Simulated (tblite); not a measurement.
**Relaxed scan of C3H4O2Si**

The run: relaxed scan of C3H4O2Si, SMILES C#CC(=O)O[SiH3]. Method and program: GFN2-xTB relaxed scan under a harmonic restraint, gas phase (tblite 0.8.0).

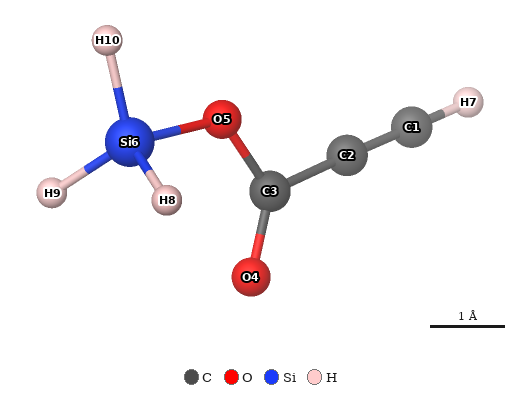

Figure 1. The structure (ball-and-stick view, seen at an oblique angle; atoms are numbered from 1 in the order of the input). Bond lengths as drawn: C–C 1.20 to 1.44 Å, C–H 1.05 Å, C–O 1.20 to 1.32 Å, H–Si 1.45 to 1.46 Å and O–Si 1.67 Å.

Input:
```
{"job": {"xc": "GFN2-xTB", "basis": "xTB", "coordinate": [["d", [5, 4], 1], ["d", [5, 3], -1]], "kind": "drive"}, "charge": 0, "multiplicity": 1}
C      3.023903    -0.131891    -0.132117
C      1.838904    -0.320349    -0.136297
C      0.418507    -0.574414    -0.141147
O     -0.065226    -1.675826    -0.145381
O     -0.295639     0.540327    -0.140492
Si    -1.960702     0.510485    -0.146467
H      4.061487     0.034709    -0.129065
H     -2.422287    -0.162629     1.061429
H     -2.414906    -0.165337    -1.355651
H     -2.175158     1.949579    -0.148616
```

The first line tells a small driver script what to run in tblite; the rest is the geometry in Å.

Launched with:
```bash
OMP_NUM_THREADS=1 python <driver script> task.json out
```

Output:
```
point  coordinate     E/eV
  0     -1.081     -498.16225
  1     -0.932     -498.13909
  2     -0.786     -498.09633
  3     -0.639     -498.03352
  4     -0.491     -497.95067
  5     -0.341     -497.85198
  6     -0.190     -497.74371
  7     -0.030     -497.63828
```

Key numbers:

- outcome: converged
- hardware: 1 CPU thread, shared host
- wall time: 0.81 s
- peak memory: 0.24 GiB

Hardware: one thread of Arm Neoverse V1. The machine was shared with other jobs.
